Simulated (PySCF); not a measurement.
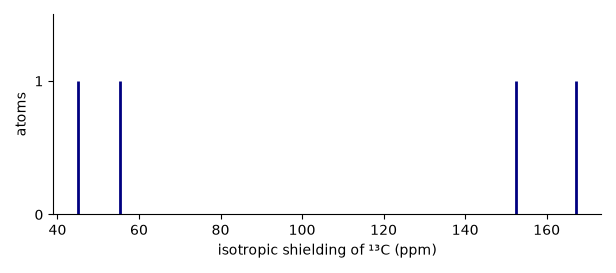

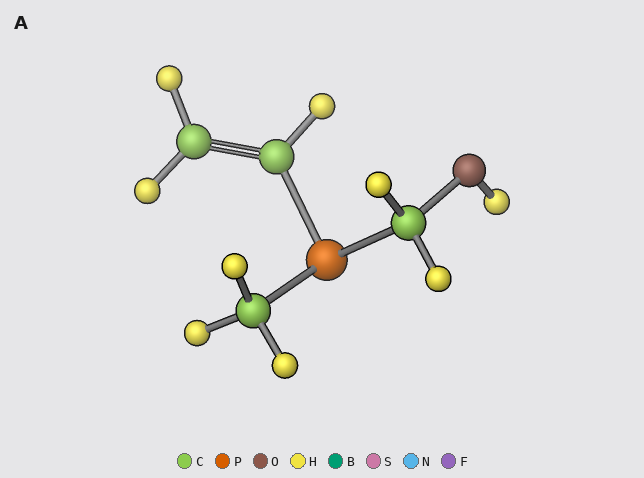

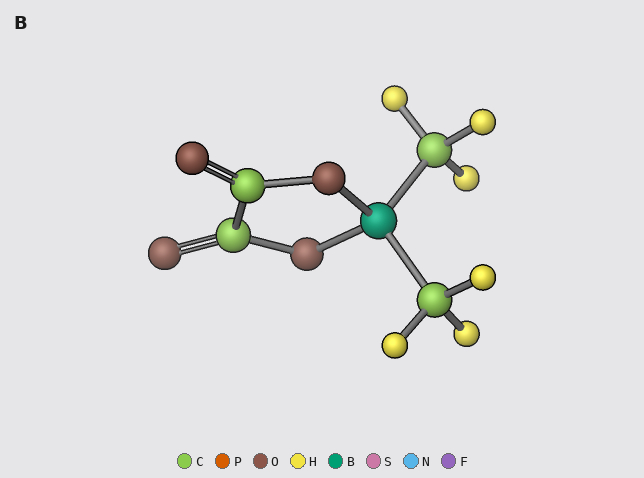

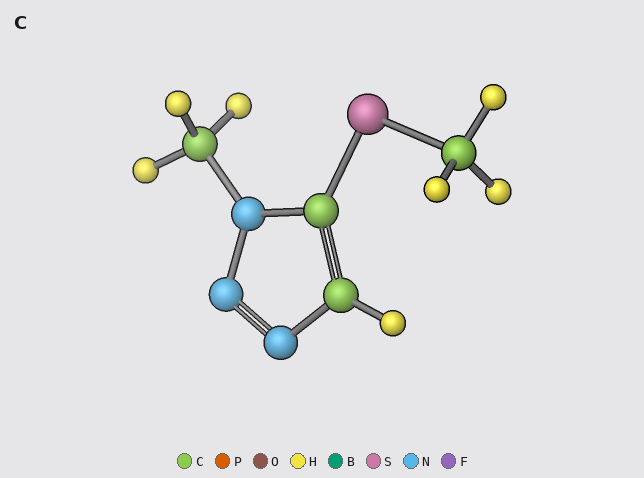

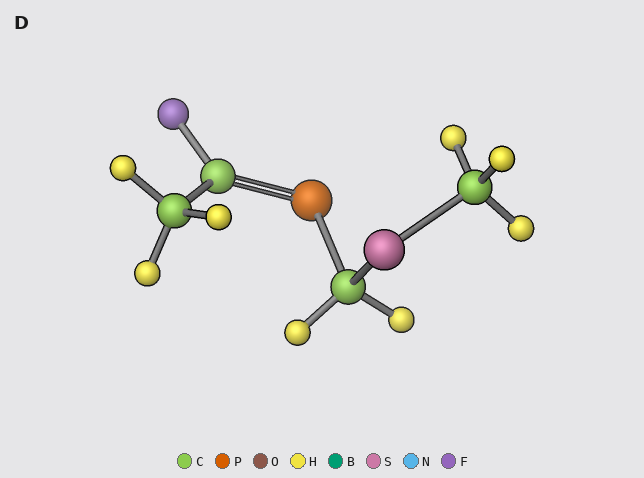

The sticks are computed shieldings of one of the molecules, for one fixed geometry (GFN2-xTB) with near-equal lines merged to their mean. Low shielding means a high chemical shift. Method: GIAO PBE0/pcSseg-1 NMR shielding, non-relativistic, gas phase (PySCF 2.14.0).

Which molecule gives this pattern?

Answer. C, `CSc1cnnn1C`. Its 4 C atoms give lines at 45.1, 55.4, 152.6, 167.2 ppm.

The geometry is semi-empirical. Around B, P such bond lengths and angles can be off by a tenth of an ångström or more and by several degrees, and values that hang on the shape move with them.

Timing: 4 timed runs behind this (PBE0/pcSseg-1 NMR shielding; inputs of 15 atoms) needed 40 s to 1.7 min of wall time each, on one thread (processor not recorded).
